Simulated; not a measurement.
# GeCl2 (model cell, started as CdI2 type), mode at q = (0.333, 0.333, 0) of 79.9i cm⁻¹, pattern of space group no. 147: energy from the parent against largest atomic shift, fitted and tested on a withheld row

System: GeCl2 (model cell, started as CdI2 type), mode at q = (0.333, 0.333, 0) of 79.9i cm⁻¹, pattern of space group no. 147, 3 Ge and 6 Cl in the cell. Cell as run: a = 6.294, b = 6.672, c = 6.672 Å, angles 60.0, 90.0, 90.0°, 9 atoms. From the study “GeCl2 (model cell, started as CdI2 type): following an unstable mode”.

Method: DFT PBEsol, scalar-relativistic, plane waves, PAW. Settings shared by all rows: cutoff 420 eV. Each path keeps the symmetry of its pattern, so a lower phase may lie along a pattern not tried. The starting cell was built on a prototype and not taken from a measurement, so the phase need not exist.

Computed values, one withheld:

```csv
largest atomic shift (Å),energy from the parent (meV/atom)
0,0.00
0.04,-0.46
0.08,-1.76
0.14,-4.65
0.22,-7.69
0.32,?
0.45,41.46
```

**Question.** What energy from the parent should the row at largest atomic shift = 0.32 Å hold? Fit a suitable law to the other rows.

**Law.** Measured from the parent, where it is zero, the energy is expanded in even powers of the amplitude, as for a mode whose two signs are alike. In symbols, E = c2 u² + c4 u⁴ + c6 u⁶, with energy from the parent in meV/atom.

**Fit.** Least squares on 5 rows gives c2 = -292.625, c4 = 2859.84 and c6 = -1993.66.

```csv
largest atomic shift (Å),computed,fit,computed − fit
0.04,-0.46,-0.461,0.001
0.08,-1.76,-1.756,-0.004
0.14,-4.65,-4.652,0.002
0.22,-7.69,-7.690,0.000
0.45,41.46,41.460,0.000
```

The quadratic term is negative, so the parent is unstable along this mode; the fit's minimum lies at u = 0.233 Å, 7.78 meV/atom down.

**Prediction.** At largest atomic shift = 0.32 Å the law predicts -2.118 meV/atom. The computed value is -2.32 meV/atom, 0.202 below the prediction. The row lies between fitted rows, so this is an interpolation. The miss is 100 times the rms residual of the fit, 0.002.

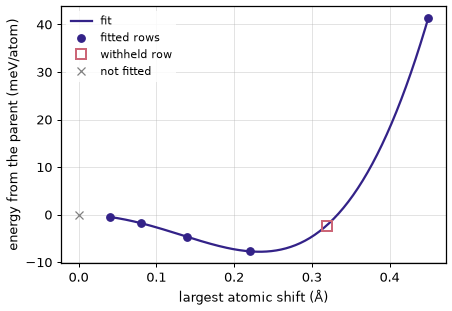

The rows, the fitted law and the withheld row.

Wall times in the study that this comes from, which may hold more runs than are used here (PBEsol, GeCl2, cutoff 420 eV), all on 4 threads of Arm Neoverse V1, shared host:

| run | atoms | k-mesh | q-mesh | runs | wall time |
| --- | --- | --- | --- | --- | --- |
| SCF | 3 | 6×6×4 | – | 1 | 0.77 s |
| cell relaxation | 3 | 6×6×4 | – | 1 | 2.9 s |
| cell relaxation | 3 | 9×9×4 | – | 2 | 3.6 to 4.9 s each |
| DFPT phonons and Raman tensors | 3 | 9×9×4 | – | 1 | 5.1 min |
| DFPT phonons | 3 | 9×9×4 | 3×3×2 | 1 | 2.3 min |
| SCF | 9 | 4×6×6 | – | 7 | 4.5 to 6.3 s each |

[Logs are printed without paths, hosts, clocks, repeated set-up lines and the standing remarks that a program may print on its own settings, such as how far it seeks lower states.]

[Hosts, paths, dates, database ids (printed as entryN), source tags and the programs' standing remarks are cut or masked in the printed files.]
